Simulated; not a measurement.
## Single-point calculation, with input and output: CH$_{7}$NSn (charge +1)

- system: CH$_{7}$NSn, charge +1, multiplicity 2
- method: HF/def2-SVP, UHF, core potentials def2-SVP

The geometry was optimised with r2SCAN/def2-SVP.

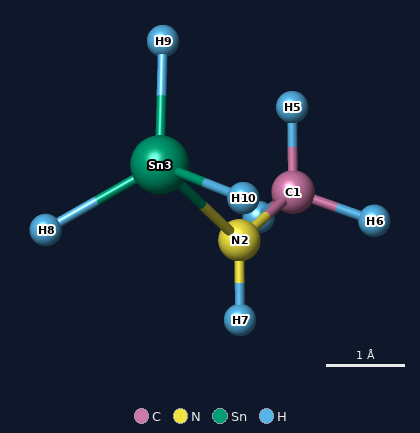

Fig. 1: The structure as given in the input (ball-and-stick view, seen at a tilt; atoms are numbered from 1 in the order of the input). Sticks mark near contacts. Bond lengths as drawn: C–H 1.10 to 1.11 Å, C–N 1.42 Å, H–N 1.03 Å, H–Sn 1.69 to 1.70 Å and N–Sn 2.21 Å.

### Input file
```yaml
crystal:
  periodic: [false, false, false]
  atoms:
    - {symbol: C, position_ang: [-0.994468, 0.729062, -0.872565]}
    - {symbol: N, position_ang: [0.081309, -0.169391, -0.626648]}
    - {symbol: Sn, position_ang: [1.013846, -0.680065, 1.309813]}
    - {symbol: H, position_ang: [-1.818891, 0.194078, -1.389599]}
    - {symbol: H, position_ang: [-1.366466, 1.192277, 0.049585]}
    - {symbol: H, position_ang: [-0.674229, 1.510828, -1.592903]}
    - {symbol: H, position_ang: [0.442120, -0.608116, -1.485200]}
    - {symbol: H, position_ang: [1.011677, -2.369167, 1.178011]}
    - {symbol: H, position_ang: [-0.118274, 0.052164, 2.332702]}
    - {symbol: H, position_ang: [2.506676, 0.097231, 1.099703]}
basis:
  gaussian: {orbitals: def2-SVP}
hamiltonian: {xc: hf}
total_charge: 1
magnetization: {spin_polarized: true, initial_magnetization: 1}
```

Launched with:
```bash
dft run job.yaml --threads 1 --pin off --max-ram 3480MiB --events-out events.jsonl --progress --plain --runs-dir runs
```

### The program's output
```
Functional definition: HF
  name "HF"
  exchange = exact_x
  correlation = 0
994 factors; integrals over basis functions are off by at most 1.1e-3 eV
mean field evaluation 1: about -8409.5497 eV, gradient 3.4e1 eV
mean field evaluation 2: about -8409.5581 eV, gradient 3.4e1 eV
mean field evaluation 4: about -8418.1664 eV, gradient 5.7e0 eV
mean field evaluation 8: about -8418.8001 eV, gradient 2.1e-1 eV
mean field evaluation 16: about -8414.9504 eV, gradient 1.8e0 eV
mean field -8418.80072399 eV, -309.3852201387 hartree, gradient 2.7e-5 eV, S^2 0.764919; 1 other end points of the search recorded, 0 dependent functions left out
reference -8418.80072399 eV, -309.3852201387 hartree; 21, 20 occupied and 68, 69 virtual orbitals, 994 factors
Total energy: -8418.80072399 eV, -309.3852201387 hartree
```

### Key numbers

| quantity | value |
| --- | --- |
| outcome | converged |
| total energy | −309.385220 hartree |
| basis functions | 89 |
| ⟨S²⟩ | 0.765 |
| SCF solution under orbital rotations | stable |
| hardware | 1 thread of Arm Neoverse V1, 24 GiB of memory available, shared host |
| wall time | 2.8 s |
| peak memory | 0.19 GiB |
